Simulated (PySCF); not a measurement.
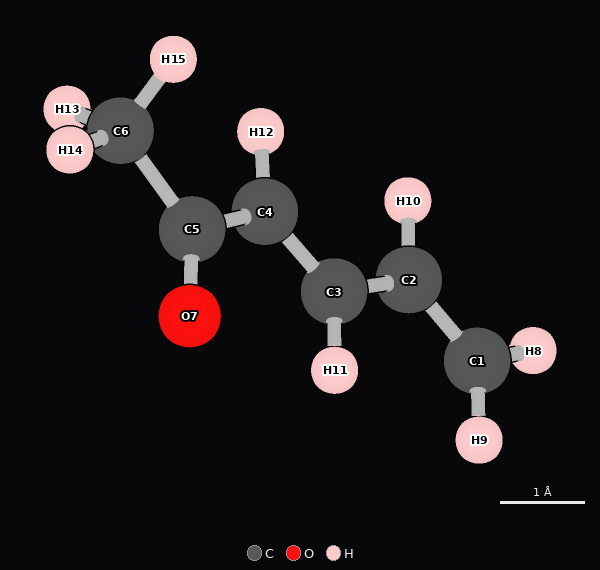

Fig. 1: The structure (ball-and-stick view, seen at a tilt; atoms are numbered from 1 in the order of the input).

## Run report: C6H8O, excited-state calculation

- system: C6H8O
- method: TDDFT PBE0/def2-SVPD, vertical, gas phase, core orbitals frozen in the response (PySCF 2.14.0)

The geometry comes from this level: GFN2-xTB. It belongs to a series of runs on one base structure; here: PBE0/def2-SVPD; 1 states; damp 0.1.

## Input
```
{"job": {"kind": "uv", "xc": "PBE0", "basis": "def2-SVPD", "nstates": 1, "ntriplets": 5, "tda": false, "scf": {"damp": 0.1}}, "charge": 0, "multiplicity": 1}
C     -3.260818    -0.062346    -0.439747
C     -2.046760    -0.522782    -0.144853
C     -0.841514     0.214545    -0.415272
C      0.396716    -0.211934    -0.122368
C      1.579309     0.611450    -0.414185
C      2.893170    -0.010519    -0.004511
O      1.509233     1.702629    -0.937603
H     -4.153546    -0.623609    -0.222985
H     -3.396438     0.898405    -0.908908
H     -1.928056    -1.489882     0.327042
H     -0.948101     1.185603    -0.882712
H      0.562840    -1.173610     0.342756
H      3.028042    -0.957075    -0.524172
H      3.715628     0.657432    -0.245241
H      2.885881    -0.210318     1.065191
```

The first line tells a small driver script what to run in PySCF; the rest is the geometry in Å.

Run as:
```bash
OMP_NUM_THREADS=1 python <driver script> task.json out
```

## Log
```
final grid: 121432 points
cycle   1  E = -307.9347347559  dE =  9.115e-01  |g| = 7.690e-01  |ddm| = 6.140e+00
cycle   2  E = -307.5307868021  dE =  4.039e-01  |g| = 1.601e+00  |ddm| = 3.771e+00
cycle   3  E = -308.0574404370  dE = -5.267e-01  |g| = 1.641e-01  |ddm| = 2.892e+00
cycle   4  E = -308.0638094847  dE = -6.369e-03  |g| = 5.103e-02  |ddm| = 3.403e-01
cycle   5  E = -308.0644007290  dE = -5.912e-04  |g| = 1.596e-02  |ddm| = 9.858e-02
cycle   6  E = -308.0644614464  dE = -6.072e-05  |g| = 5.122e-03  |ddm| = 2.989e-02
cycle   7  E = -308.0644680005  dE = -6.554e-06  |g| = 1.549e-03  |ddm| = 1.062e-02
cycle   8  E = -308.0644685958  dE = -5.953e-07  |g| = 4.580e-04  |ddm| = 3.857e-03
cycle   9  E = -308.0644686316  dE = -3.582e-08  |g| = 2.512e-04  |ddm| = 1.131e-03
cycle  10  E = -308.0644686483  dE = -1.672e-08  |g| = 2.395e-05  |ddm| = 4.897e-04
cycle  11  E = -308.0644686485  dE = -1.552e-10  |g| = 7.675e-06  |ddm| = 8.899e-05
converged SCF energy = -308.0644686485

Static polarisability (au): isotropic 86.290, principal 49.981 70.934 137.956

Singlet excitations
state   eV       nm        f      main configurations
  1   3.4565    358.7   0.00004   H-1->L 0.95

Triplet excitations (Tamm-Dancoff, eV): 2.6648 3.0303 4.6531 5.7429 5.9710
```

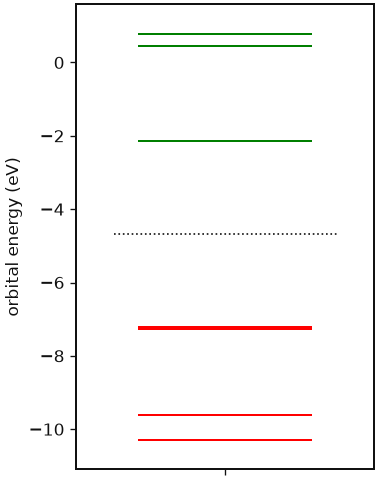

Fig. 2: Orbital energies near the frontier; the dotted line parts filled from empty levels, and levels within 0.02 eV of each other stand side by side. Highest filled −7.22 eV, lowest empty −2.13 eV, 5.09 eV apart.

## Results in brief

| quantity | value |
| --- | --- |
| outcome | converged |
| total energy | −308.064469 hartree |
| HOMO | −7.22 eV |
| LUMO | −2.13 eV |
| dipole moment | 3.17 D |
| mean polarisability | 86.29 a.u. |
| lowest singlet excitation | 3.46 eV |
| hardware | 1 CPU thread, shared host |
| wall time | 70 s |
| peak memory | 0.88 GiB |

Settings chosen away from the usual ones: PBE0/def2-SVPD; 1 states; damp 0.1.
